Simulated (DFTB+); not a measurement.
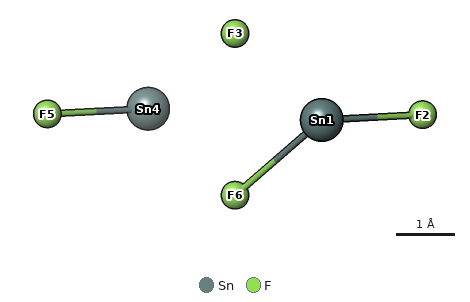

**Figure 1.** The input geometry (ball-and-stick view, seen at a tilt; atoms are numbered from 1 in the order of the input). Sticks mark near contacts. Bond lengths as drawn: F–Sn 2.08 to 2.39 Å.

# Sn2F4: geometry relaxation (part 1 of 3)

- system: Sn2F4 (Sn2(F)4)
- method: GFN1-xTB, R-SCC, dispersion built in (DFTB+ 25.1)

The geometry comes from this level: GFN2-xTB.

**Output**
```
|  DFTB+ development version (commit: a23bfb2)

Reading input file 'dftb_in.hsd'
Parser version: 14

--------------------------------------------------------------------------------

Processed input in HSD format written to 'dftb_pin.hsd'

Starting initialization...
--------------------------------------------------------------------------------
OpenMP threads:              1
Chosen random seed:          486132222
Current stacksize:           unlimited
Mode:                        Geometry optimisation relaxation
Self consistent charges:     Yes
SCC-tolerance:                 0.100000E-07
Max. scc iterations:                    100
Shell resolved Hubbard:      Yes
Spin polarisation:           No
Nr. of up electrons:            18.000000
Nr. of down electrons:          18.000000
Periodic boundaries:         No
Electronic solver:           Relatively robust
Mixer:                       Broyden mixer
Mixing parameter:                  0.200000
Nr. of chrg. vec. in memory:            100
Max. SCC-cycles:                        100
Max. nr. of geometry steps:             200
tblite library version:      0.3.0
-> parametrization:          GFN1-xTB
-> repulsion:                Yes
-> dispersion:               Yes
-> halogen bonding:          Yes
-> electrostatics:           Yes
   -> isotropic:             Yes
   -> anisotropic:           No
   -> third-order:           Yes
Electronic temperature:              0.950045E-03 H      0.258520E-01 eV
Initial charges:             Set automatically (system chrg:   0.000E+00)
Included shells:            Sn:  s, p, d
                             F:  s, p
Extra options:
                             Mulliken analysis
                             Force calculation
Force type                   original

--------------------------------------------------------------------------------

***  Geometry step: 0

 iSCC Total electronic   Diff electronic      SCC error
    1   -0.25523282E+02    0.00000000E+00    0.17386006E+01
    2   -0.25654105E+02   -0.25523282E+02    0.12255372E+01
    3   -0.25722639E+02   -0.13082348E+00    0.32045195E+00
    4   -0.25674065E+02   -0.68533499E-01    0.74440093E+00
    5   -0.25745510E+02    0.48574349E-01    0.88472662E-01
    6   -0.25745655E+02   -0.71445675E-01    0.96046251E-01
    7   -0.25747390E+02   -0.14461374E-03    0.14647404E-01
    8   -0.25747409E+02   -0.17352734E-02    0.11064378E-01
    9   -0.25747433E+02   -0.18633866E-04    0.26258524E-03
   10   -0.25747433E+02   -0.24302983E-04    0.16593473E-04
   11   -0.25747433E+02   -0.16040723E-07    0.22688158E-04
   12   -0.25747433E+02    0.36934011E-10    0.49523131E-05
   13   -0.25747433E+02   -0.94946273E-10    0.21190561E-05
   14   -0.25747433E+02   -0.44728665E-11    0.10014468E-06
   15   -0.25747433E+02   -0.78514972E-12    0.15510313E-08

Total Energy:                      -25.7483960378 H         -700.6495 eV
Extrapolated to 0K:                -25.7483960378 H         -700.6495 eV
Total Mermin free energy:          -25.7483960378 H         -700.6495 eV
Force related energy:              -25.7483960378 H         -700.6495 eV

total energy  -2.5748396E+01 H       energy change -2.5748396E+01 H
gradient norm  9.1140713E-02 H/a0    max. gradient  3.9385130E-02 H/a0
step length    0.0000000E+00 a0      max. step      0.0000000E+00 a0

--------------------------------------------------------------------------------

***  Geometry step: 1

 iSCC Total electronic   Diff electronic      SCC error
    1   -0.25755362E+02    0.00000000E+00    0.12613164E-01
    2   -0.25755384E+02   -0.79288182E-02    0.72339332E-02
    3   -0.25755394E+02   -0.22325588E-04    0.12593898E-02
    4   -0.25755394E+02   -0.95725162E-05    0.15473579E-03
    5   -0.25755394E+02   -0.75139894E-10    0.47215386E-04
    6   -0.25755394E+02   -0.61793237E-08    0.82881265E-05
    7   -0.25755394E+02   -0.14543104E-08    0.12045408E-05
    8   -0.25755394E+02   -0.19610980E-11    0.30379561E-06
    9   -0.25755394E+02   -0.16697754E-12    0.23294456E-07
   10   -0.25755394E+02   -0.21316282E-13    0.21837465E-09

Total Energy:                      -25.7561436927 H         -700.8603 eV
Extrapolated to 0K:                -25.7561436927 H         -700.8603 eV
Total Mermin free energy:          -25.7561436927 H         -700.8603 eV
Force related energy:              -25.7561436927 H         -700.8603 eV

total energy  -2.5756144E+01 H       energy change -7.7476549E-03 H
gradient norm  8.0246806E-02 H/a0    max. gradient  3.6132631E-02 H/a0
step length    9.0395963E-02 a0      max. step      3.9063297E-02 a0

--------------------------------------------------------------------------------

***  Geometry step: 2

 iSCC Total electronic   Diff electronic      SCC error
    1   -0.25779554E+02    0.00000000E+00    0.65734010E-01
    2   -0.25780070E+02   -0.24160118E-01    0.40653789E-01
    3   -0.25780321E+02   -0.51613441E-03    0.62554488E-02
    4   -0.25780321E+02   -0.25124724E-03    0.70964280E-03
    5   -0.25780321E+02   -0.13870043E-07    0.18395194E-03
    6   -0.25780321E+02   -0.43698059E-07    0.38941232E-04
    7   -0.25780321E+02   -0.16373708E-07    0.82502988E-05
    8   -0.25780321E+02   -0.51578297E-10    0.33976480E-05
    9   -0.25780321E+02   -0.50590643E-11    0.26745821E-06
   10   -0.25780321E+02   -0.25401903E-11    0.27694780E-08

Total Energy:                      -25.7793042053 H         -701.4906 eV
Extrapolated to 0K:                -25.7793042053 H         -701.4906 eV
Total Mermin free energy:          -25.7793042053 H         -701.4906 eV
Force related energy:              -25.7793042053 H         -701.4906 eV

total energy  -2.5779304E+01 H       energy change -2.3160513E-02 H
gradient norm  2.0329082E-02 H/a0    max. gradient  1.1619677E-02 H/a0
step length    5.0210211E-01 a0      max. step      2.2601611E-01 a0

--------------------------------------------------------------------------------

***  Geometry step: 3

 iSCC Total electronic   Diff electronic      SCC error
    1   -0.25781055E+02    0.00000000E+00    0.68273238E-02
    2   -0.25781074E+02   -0.73323433E-03    0.45655805E-02
    3   -0.25781081E+02   -0.19281564E-04    0.12572393E-02
    4   -0.25781082E+02   -0.76311162E-05    0.40217428E-03
    5   -0.25781082E+02   -0.44351065E-07    0.37452895E-04
    6   -0.25781082E+02   -0.24588186E-07    0.31929648E-05
    7   -0.25781082E+02   -0.55306515E-09    0.72153383E-06
    8   -0.25781082E+02   -0.78159701E-12    0.27542077E-06
    9   -0.25781082E+02   -0.42632564E-13    0.10126679E-07
   10   -0.25781082E+02   -0.17763568E-13    0.51303473E-09

Total Energy:                      -25.7798880290 H         -701.5064 eV
Extrapolated to 0K:                -25.7798880290 H         -701.5064 eV
Total Mermin free energy:          -25.7798880290 H         -701.5064 eV
Force related energy:              -25.7798880290 H         -701.5064 eV

total energy  -2.5779888E+01 H       energy change -5.8382365E-04 H
gradient norm  1.5713077E-02 H/a0    max. gradient  7.8362994E-03 H/a0
step length    6.8767425E-02 a0      max. step      3.8088710E-02 a0

--------------------------------------------------------------------------------

***  Geometry step: 4

 iSCC Total electronic   Diff electronic      SCC error
    1   -0.25781225E+02    0.00000000E+00    0.44743923E-02
    2   -0.25781241E+02   -0.14306400E-03    0.17832867E-02
    3   -0.25781246E+02   -0.15903461E-04    0.65382537E-03
    4   -0.25781246E+02   -0.52807456E-05    0.12270066E-03
    5   -0.25781246E+02   -0.33479918E-07    0.37711046E-04
    6   -0.25781246E+02   -0.40198458E-08    0.20771020E-06
    7   -0.25781246E+02   -0.18193447E-09    0.18301326E-06
    8   -0.25781246E+02   -0.14210855E-13    0.77392571E-07
    9   -0.25781246E+02    0.35527137E-14    0.78058998E-08

Total Energy:                      -25.7801943004 H         -701.5148 eV
Extrapolated to 0K:                -25.7801943004 H         -701.5148 eV
Total Mermin free energy:          -25.7801943004 H         -701.5148 eV
Force related energy:              -25.7801943004 H         -701.5148 eV

total energy  -2.5780194E+01 H       energy change -3.0627140E-04 H
gradient norm  1.0771852E-02 H/a0    max. gradient  5.7640214E-03 H/a0
step length    3.0258033E-02 a0      max. step      1.7897761E-02 a0

--------------------------------------------------------------------------------

***  Geometry step: 5

 iSCC Total electronic   Diff electronic      SCC error
    1   -0.25781168E+02    0.00000000E+00    0.68403769E-02
    2   -0.25781199E+02    0.77847398E-04    0.29320362E-02
    3   -0.25781210E+02   -0.31327059E-04    0.12437481E-02
    4   -0.25781210E+02   -0.10330379E-04    0.52097358E-04
    5   -0.25781210E+02   -0.35569826E-07    0.21133700E-04
    6   -0.25781210E+02   -0.26620341E-08    0.26079433E-05
    7   -0.25781210E+02   -0.61312733E-10    0.10825171E-05
    8   -0.25781210E+02   -0.74606987E-13    0.25215601E-06
    9   -0.25781210E+02   -0.11013412E-12    0.25180906E-07
   10   -0.25781210E+02   -0.71054274E-14    0.64399597E-09

Total Energy:                      -25.7804540217 H         -701.5218 eV
Extrapolated to 0K:                -25.7804540217 H         -701.5218 eV
Total Mermin free energy:          -25.7804540217 H         -701.5218 eV
Force related energy:              -25.7804540217 H         -701.5218 eV

total energy  -2.5780454E+01 H       energy change -2.5972135E-04 H
gradient norm  6.7306628E-03 H/a0    max. gradient  3.3653176E-03 H/a0
step length    4.1811614E-02 a0      max. step      2.1064098E-02 a0

--------------------------------------------------------------------------------

***  Geometry step: 6

 iSCC Total electronic   Diff electronic      SCC error
    1   -0.25781187E+02    0.00000000E+00    0.14879133E-02
    2   -0.25781188E+02    0.22805960E-04    0.76685752E-03
    3   -0.25781189E+02   -0.13689985E-05    0.31821266E-03
    4   -0.25781189E+02   -0.46154087E-06    0.59454148E-04
    5   -0.25781189E+02    0.28528291E-11    0.46940319E-05
    6   -0.25781189E+02   -0.12055139E-08    0.10608383E-05
    7   -0.25781189E+02   -0.38724579E-11    0.18574262E-06
    8   -0.25781189E+02   -0.17763568E-13    0.26069067E-07
    9   -0.25781189E+02   -0.71054274E-14    0.11877823E-07
   10   -0.25781189E+02    0.00000000E+00    0.18328694E-09

Total Energy:                      -25.7805207585 H         -701.5237 eV
Extrapolated to 0K:                -25.7805207585 H         -701.5237 eV
Total Mermin free energy:          -25.7805207585 H         -701.5237 eV
Force related energy:              -25.7805207585 H         -701.5237 eV

total energy  -2.5780521E+01 H       energy change -6.6736759E-05 H
gradient norm  7.2062451E-03 H/a0    max. gradient  3.8511301E-03 H/a0
step length    1.6510071E-02 a0      max. step      8.3979090E-03 a0

--------------------------------------------------------------------------------

***  Geometry step: 7

 iSCC Total electronic   Diff electronic      SCC error
    1   -0.25781220E+02    0.00000000E+00    0.23103568E-02
    2   -0.25781223E+02   -0.31077186E-04    0.13650744E-02
    3   -0.25781224E+02   -0.33828563E-05    0.52345993E-03
    4   -0.25781224E+02   -0.11541727E-05    0.11546444E-03
    5   -0.25781224E+02    0.67946715E-09    0.11555062E-04
    6   -0.25781224E+02   -0.42518096E-08    0.12399521E-05
    7   -0.25781224E+02   -0.23160140E-10    0.31545535E-06
    8   -0.25781224E+02   -0.24868996E-13    0.63937695E-07
    9   -0.25781224E+02   -0.14210855E-13    0.17684754E-07
   10   -0.25781224E+02    0.35527137E-14    0.30658809E-09

Total Energy:                      -25.7807009019 H         -701.5286 eV
Extrapolated to 0K:                -25.7807009019 H         -701.5286 eV
Total Mermin free energy:          -25.7807009019 H         -701.5286 eV
Force related energy:              -25.7807009019 H         -701.5286 eV

total energy  -2.5780701E+01 H       energy change -1.8014337E-04 H
gradient norm  9.6040970E-03 H/a0    max. gradient  4.6630331E-03 H/a0
step length    4.7882152E-02 a0      max. step      2.1119905E-02 a0

--------------------------------------------------------------------------------

***  Geometry step: 8

 iSCC Total electronic   Diff electronic      SCC error
    1   -0.25781431E+02    0.00000000E+00    0.32380368E-02
    2   -0.25781435E+02   -0.20704584E-03    0.22068071E-02
    3   -0.25781436E+02   -0.34633069E-05    0.89723874E-03
    4   -0.25781436E+02   -0.11822946E-05    0.11905970E-03
    5   -0.25781436E+02    0.16947190E-08    0.12815662E-04
    6   -0.25781436E+02   -0.47579185E-08    0.22268281E-06
    7   -0.25781436E+02   -0.29331204E-10    0.77971445E-07
    8   -0.25781436E+02   -0.71054274E-14    0.33831690E-07
    9   -0.25781436E+02   -0.10658141E-13    0.11326101E-07
   10   -0.25781436E+02    0.14210855E-13    0.17293544E-09

Total Energy:                      -25.7810574421 H         -701.5383 eV
Extrapolated to 0K:                -25.7810574421 H         -701.5383 eV
Total Mermin free energy:          -25.7810574421 H         -701.5383 eV
Force related energy:              -25.7810574421 H         -701.5383 eV

total energy  -2.5781057E+01 H       energy change -3.5654026E-04 H
gradient norm  1.3658371E-02 H/a0    max. gradient  6.6787424E-03 H/a0
step length    1.0218116E-01 a0      max. step      4.7688616E-02 a0

--------------------------------------------------------------------------------

***  Geometry step: 9

 iSCC Total electronic   Diff electronic      SCC error
    1   -0.25782065E+02    0.00000000E+00    0.51119668E-02
    2   -0.25782067E+02   -0.62878808E-03    0.37974865E-02
    3   -0.25782067E+02   -0.18605295E-05    0.14615368E-02
    4   -0.25782067E+02   -0.51646916E-06    0.82264234E-04
    5   -0.25782067E+02   -0.12490465E-06    0.14153502E-04
    6   -0.25782067E+02   -0.23957369E-08    0.10227148E-05
    7   -0.25782067E+02   -0.55980109E-10    0.15695381E-06
    8   -0.25782067E+02    0.71054274E-14    0.22558621E-07
    9   -0.25782067E+02   -0.71054274E-14    0.18499598E-08

Total Energy:                      -25.7818039575 H         -701.5586 eV
Extrapolated to 0K:                -25.7818039575 H         -701.5586 eV
Total Mermin free energy:          -25.7818039575 H         -701.5586 eV
Force related energy:              -25.7818039575 H         -701.5586 eV

total energy  -2.5781804E+01 H       energy change -7.4651536E-04 H
gradient norm  1.8559003E-02 H/a0    max. gradient  8.9827402E-03 H/a0
step length    2.2606931E-01 a0      max. step      1.1318167E-01 a0

--------------------------------------------------------------------------------

***  Geometry step: 10

 iSCC Total electronic   Diff electronic      SCC error
    1   -0.25783258E+02    0.00000000E+00    0.64407430E-02
    2   -0.25783259E+02   -0.11903877E-02    0.48537316E-02
    3   -0.25783259E+02   -0.12059986E-05    0.12380789E-02
    4   -0.25783259E+02   -0.17549006E-07    0.18606866E-04
    5   -0.25783259E+02   -0.39601161E-06    0.96964163E-05
    6   -0.25783259E+02   -0.49858784E-10    0.20355374E-05
    7   -0.25783259E+02   -0.36862957E-10    0.18040812E-06
    8   -0.25783259E+02   -0.20605739E-12    0.58002246E-07
    9   -0.25783259E+02   -0.21316282E-13    0.13886666E-07
   10   -0.25783259E+02    0.35527137E-14    0.28943736E-09

Total Energy:                      -25.7829497217 H         -701.5898 eV
Extrapolated to 0K:                -25.7829497217 H         -701.5898 eV
Total Mermin free energy:          -25.7829497217 H         -701.5898 eV
Force related energy:              -25.7829497217 H         -701.5898 eV

total energy  -2.5782950E+01 H       energy change -1.1457642E-03 H
gradient norm  2.0007668E-02 H/a0    max. gradient  9.4558290E-03 H/a0
step length    3.4657953E-01 a0      max. step      1.8104728E-01 a0

--------------------------------------------------------------------------------

***  Geometry step: 11

 iSCC Total electronic   Diff electronic      SCC error
    1   -0.25784831E+02    0.00000000E+00    0.11775230E-01
    2   -0.25784856E+02   -0.15717995E-02    0.79852553E-02
    3   -0.25784864E+02   -0.24462228E-04    0.28961876E-02
    4   -0.25784864E+02   -0.84833213E-05    0.13266187E-03
    5   -0.25784864E+02   -0.20856119E-06    0.69990691E-04
    6   -0.25784864E+02   -0.33864005E-08    0.44480145E-05
    7   -0.25784864E+02   -0.21679227E-08    0.90668966E-06
    8   -0.25784864E+02   -0.23234747E-11    0.21656367E-06
    9   -0.25784864E+02   -0.28421709E-13    0.18936549E-07
   10   -0.25784864E+02   -0.24868996E-13    0.57999405E-09

Total Energy:                      -25.7842012325 H         -701.6238 eV
Extrapolated to 0K:                -25.7842012325 H         -701.6238 eV
Total Mermin free energy:          -25.7842012325 H         -701.6238 eV
Force related energy:              -25.7842012325 H         -701.6238 eV

total energy  -2.5784201E+01 H       energy change -1.2515108E-03 H
gradient norm  1.3746546E-02 H/a0    max. gradient  6.1449609E-03 H/a0
step length    3.7629960E-01 a0      max. step      2.0338817E-01 a0

--------------------------------------------------------------------------------

***  Geometry step: 12

 iSCC Total electronic   Diff electronic      SCC error
    1   -0.25785839E+02    0.00000000E+00    0.11631049E-01
    2   -0.25785873E+02   -0.97471860E-03    0.75090597E-02
    3   -0.25785886E+02   -0.34425596E-04    0.21307521E-02
    4   -0.25785886E+02   -0.12561407E-04    0.17972421E-03
    5   -0.25785886E+02   -0.33691638E-07    0.93696611E-04
    6   -0.25785886E+02   -0.63137726E-08    0.57506006E-05
    7   -0.25785886E+02   -0.38821923E-08    0.12542549E-05
    8   -0.25785886E+02   -0.24549252E-11    0.13510521E-06
    9   -0.25785886E+02   -0.12434498E-12    0.19632181E-07
   10   -0.25785886E+02   -0.14210855E-13    0.89885543E-09

Total Energy:                      -25.7847036210 H         -701.6375 eV
Extrapolated to 0K:                -25.7847036210 H         -701.6375 eV
Total Mermin free energy:          -25.7847036210 H         -701.6375 eV
Force related energy:              -25.7847036210 H         -701.6375 eV

total energy  -2.5784704E+01 H       energy change -5.0238855E-04 H
gradient norm  6.4141469E-03 H/a0    max. gradient  3.1370179E-03 H/a0
step length    2.1303272E-01 a0      max. step      1.1893074E-01 a0

--------------------------------------------------------------------------------

***  Geometry step: 13
```

Cost: the DFTB+ run behind this (6 atoms in its input) took 0.18 s (wall time) on one thread of Intel Xeon 6975P-C (Granite Rapids). Command: `dftb+ > output.log`. The host was shared with other jobs, which can slow a run.
